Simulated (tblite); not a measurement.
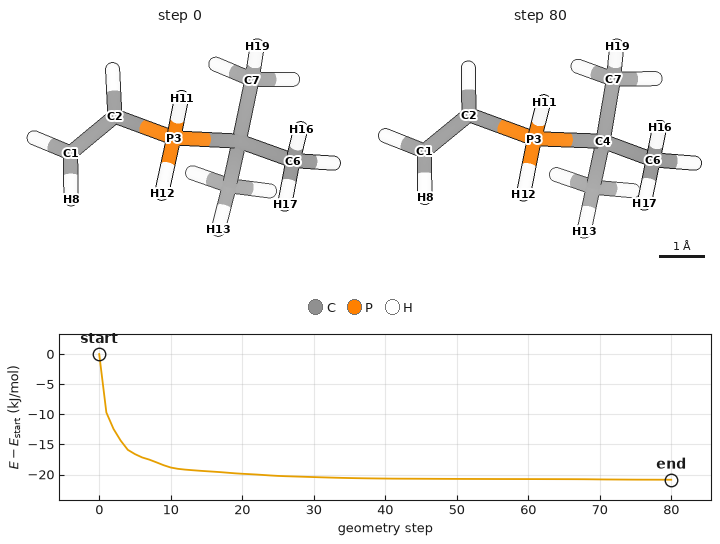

First and last geometry of a relaxation of C$_{6}$H$_{14}$P (charge +1), with the history of the run. The picture is a stick view, seen at a tilt.

Level of theory: tblite 0.8.0, GFN2-xTB geometry optimisation, gas phase. 

Q: What do the curves and the structures tell?

A: It converged. An H atom moves most after the best rigid fit: 0.27 Å. Largest moves by element: H 0.27 Å, C 0.17 Å, P 0.14 Å. Some distances before and after: C–P 1.731 → 1.787 Å, H–P 1.409 → 1.376 Å, C–C 1.346 → 1.328 Å, C–H 1.102 → 1.084 Å. Bond angles that change, for instance: C–P–C 105.8° → 115.7°, C–C–H 117.8° → 122.2°, P–C–H 119.0° → 115.3°. After 80 geometry steps the energy has fallen by 20.9 kJ/mol.

```csv
step,"E − E(0), kJ/mol"
0,0.00
1,-9.70
2,-12.43
3,-14.37
4,-15.90
5,-16.61
6,-17.16
7,-17.52
8,-17.98
9,-18.45
10,-18.84
14,-19.37
17,-19.61
21,-19.94
25,-20.23
28,-20.35
32,-20.50
36,-20.61
39,-20.66
43,-20.70
47,-20.72
51,-20.73
54,-20.74
58,-20.75
62,-20.76
65,-20.77
69,-20.80
73,-20.84
76,-20.86
80,-20.87
```

Cost: the GFN2-xTB geometry optimisation behind this (21 atoms in its input) took 0.47 s (wall time) on one thread of Arm Neoverse V2, with a peak memory of 0.24 GiB. The host was shared, so the time is rough.
